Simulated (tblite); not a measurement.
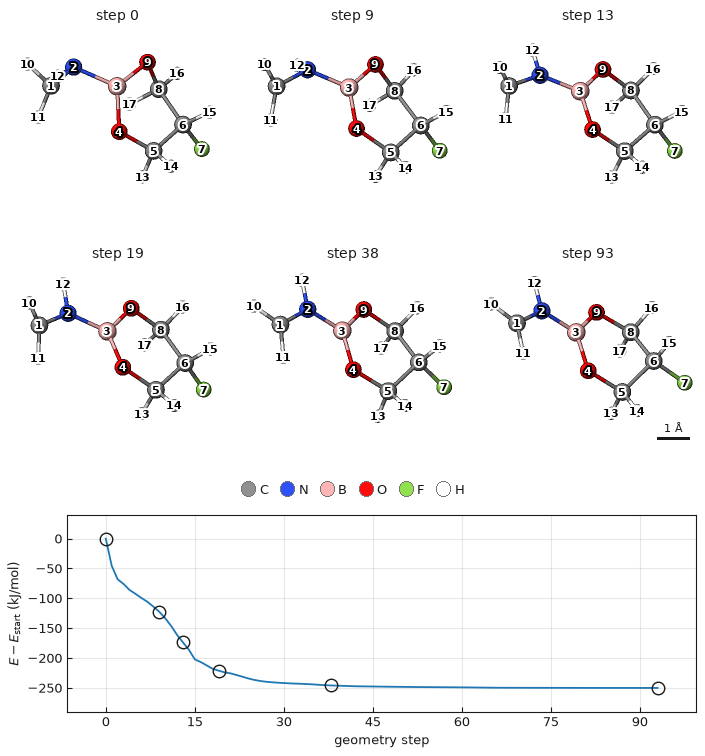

Frames of a relaxation of C4H8BFNO2 (multiplicity 2), marked on the history of the run. A ball-and-stick model, seen at a tilt.

Computed with GFN2-xTB geometry optimisation, gas phase (tblite 0.8.0). 

Q: What happens along the run?

A: After 93 geometry steps the energy has fallen by 250.0 kJ/mol. The largest move after the best rigid fit is that of H12, 1.18 Å. By element the largest moves are H 1.18 Å, O 1.00 Å, F 0.60 Å, B 0.58 Å, C 0.28 Å, N 0.22 Å. Some distances before and after: N2–B3 1.517 → 1.416 Å, C1–N2 1.464 → 1.373 Å, B3–O9 1.468 → 1.382 Å, B3–O4 1.455 → 1.375 Å. Among the angles between lasting bonds that change: C1–N2–B3 109.0° → 128.1°, B3–O9–C8 104.6° → 119.2°, B3–N2–H12 106.8° → 116.9°. From step 0 to 9: H12 moves most (0.38 Å), energy −122.4 kJ/mol. From step 9 to 13: H12 moves most (0.52 Å), energy −51.3 kJ/mol. From step 13 to 19: H12 moves most (0.29 Å), energy −47.4 kJ/mol. From step 19 to 38: H10 moves most (0.46 Å), energy −24.8 kJ/mol. From step 38 to 93: H11 moves most (0.31 Å), energy −4.13 kJ/mol.

Timing: the GFN2-xTB geometry optimisation behind this (17 atoms in its input) took 0.68 s of wall time on one thread of Intel Xeon Platinum 8488C, with a peak memory of 0.18 GiB. The host was shared, so the time is rough.
